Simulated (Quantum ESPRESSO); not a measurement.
# Band structure of MgSe

A single layer of MgSe with a hexagonal cell, flat, a = 4.314 Å in the plane. The plot shows bands calculated in Quantum ESPRESSO with the PBE functional (a plane-wave cutoff of 1061 eV). Dots are the computed points. Zero is the top of the valence band.

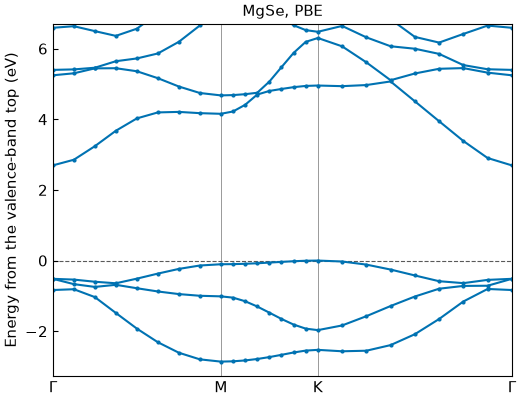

On the lines shown, the highest filled state is at K, the lowest empty one at Γ. That makes an indirect gap of 2.69 eV. Vertical transitions start at 3.21 eV, at Γ. The top valence bands (3 of them) reach down to −2.9 eV. PBE as a rule gives too small a gap, so the measured one is probably larger. Spin–orbit coupling isn't included.

Wall times in the study that this comes from, which may hold more runs than are used here (Quantum ESPRESSO's pw.x, PBE, MgSe, 2 atoms, cutoff 78 Ry), all on 4 MPI ranks of Arm Neoverse V2, shared host:

| run | k-mesh | wall time |
| --- | --- | --- |
| SCF | 9×9×1 | 14 s |
| bands at fixed density | – | 11 s |

Each time is that of one step. Some steps read the files of earlier runs, which need not all be listed here.

[This study's Quantum ESPRESSO runs used version 7.5.]
